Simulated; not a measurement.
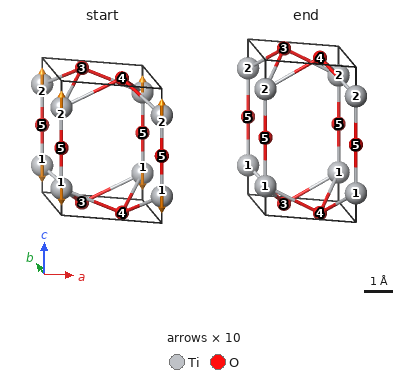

The structure of solid Ti₂O₃ (a generated structure, set up in P6/mmm) (coarse preliminary run) before (left) and after (right) a relaxation, at one scale. The orange arrows give the displacements (the part carried along by the change of the cell is left out), 10 times their true length.

A ball-and-stick model of the cell of the calculation, seen slightly off an axis.

Theory: DFT PBE, scalar-relativistic, plane waves, PAW.

Input
```yaml
crystal:
  lattice:
    - [3.94245785, 0.0, 0.0]
    - [-1.97122893, 3.41426865, 0.0]
    - [0.0, 0.0, 5.1019971]
  atoms:
    - { symbol: Ti, position: [0.0, 0.0, 0.19859775], spin: 1.0 }
    - { symbol: Ti, position: [0.0, 0.0, 0.80140225], spin: 1.0 }
    - { symbol: O, position: [0.33333333, 0.66666667, 0.0] }
    - { symbol: O, position: [0.66666667, 0.33333333, 0.0] }
    - { symbol: O, position: [0.0, 0.0, 0.5] }
basis:
  ecutwfc: 420
kpoints:
  mp_grid: { grid: [6, 6, 4] }
hamiltonian:
  xc: pbe
scf:
  occupations: { method: gaussian, width: 0.1 }
  lower_state_search: "off"
output:
  forces: true
  stress: true
  eigenvalues: true
  populations: true
magnetization:
  spin_polarized: true
relax:
  adjacent_minimum: "off"
  f_tol: 0.04
  max_steps: 70
  cell: { stress_tol: 0.4 }
```

Run as
```bash
dft run input.yaml --threads 1 --pin off --max-ram 2560MiB --backend cpu --events-out ev --progress --plain --runs-dir out
```

> What changed between the two?

Over 7 accepted moves (9 points after the start) the energy falls by 4.067 eV per cell of the calculation. The largest force component goes from 12 to 0.011 eV/Å. Pressure: 22.63 GPa at the start and −0.07 GPa at the end. The SCF was repeated twice at an unchanged geometry on a basis and grid sized afresh for the cell, which shifted the energy by 68.5 meV per cell of the calculation at most. The largest moves relative to the cell, 0.065 Å, are those of Ti1 and Ti2. Ti2 goes along +c. O stays in place. The volume changes by −6.2 %, with a = b 3.942 → 3.554 Å (−9.9 %), c 5.102 → 5.892 Å (+15.5 %). Among the contacts that change: Ti1–Ti2 3.076 → 3.682 Å, Ti1–O5 1.538 → 1.841 Å, Ti1–Ti2 (another image) 2.026 → 2.210 Å, Ti1–O3 2.492 → 2.330 Å. Among the angles between lasting bonds that change: Ti1–O3–Ti1 104.6° → 99.4°, Ti1–O3–Ti2 125.6° → 127.8°. The space group stays P6/mmm (No. 191). The program noted that the starting moments weren't kept. The run may lie on a higher electronic state than the lowest, so the end point isn't shown to be the ground-state structure. The run took 27 s on 1 thread of AMD EPYC 9R45 96-Core Processor (Zen 5), with other jobs on the host, peak memory 0.42 GiB.
